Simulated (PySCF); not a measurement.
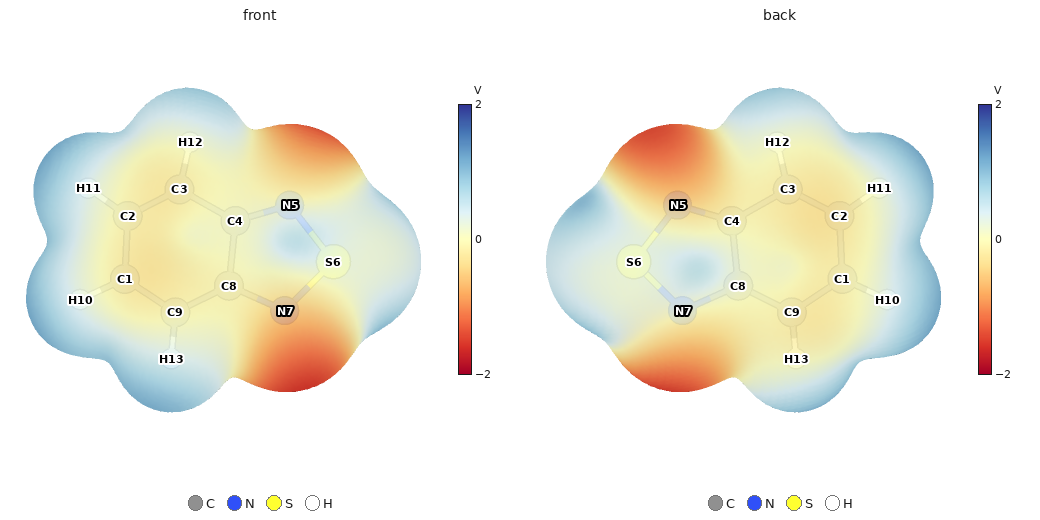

Figure 1: C6H4N2S (SMILES c1ccc2nsnc2c1). The electrostatic potential painted on the density surface at 0.002 e/bohr³, seen from the front and from behind; red is negative and blue positive.

Geometry: GFN2-xTB, MD frame at 250 fs, 600 K.

All numbers below come from PBE0/pcSseg-1, SCF density, gas phase, non-relativistic (PySCF 2.14.0).

| atom | x (Å) | y (Å) | z (Å) |
| --- | --- | --- | --- |
| C | -1.4384 | 1.0768 | 0.5942 |
| C | -1.8211 | -0.2863 | 0.6173 |
| C | -0.9433 | -1.2378 | 0.3753 |
| C | 0.3746 | -0.9471 | -0.0812 |
| N | 1.3968 | -1.7040 | -0.2932 |
| S | 2.6796 | -0.8193 | -0.5870 |
| N | 1.9866 | 0.6151 | -0.4692 |
| C | 0.6765 | 0.4949 | -0.1429 |
| C | -0.2722 | 1.4899 | 0.0099 |
| H | -2.1559 | 1.8071 | 0.9769 |
| H | -2.8287 | -0.5836 | 0.8452 |
| H | -1.1065 | -2.2894 | 0.2131 |
| H | -0.0547 | 2.5253 | -0.0590 |

### Describe the electrostatic potential map.

The most negative region (about −1.5 V, or −35 kcal/mol for a unit charge) lies over N7, the most positive (about +1.1 V, or +25 kcal/mol for a unit charge) over H10, H11 and H13. N7 is a likely acceptor of a hydrogen bond.

### How polar is the molecule by this calculation?

Its dipole moment is 1.77 D.

Time and hardware: the PBE0/pcSseg-1 NMR shielding run behind this (13 atoms in its input) needed 24 s of wall time on one thread of Arm Neoverse V2, with a peak memory of 0.82 GiB. The host was shared, so the time is rough.
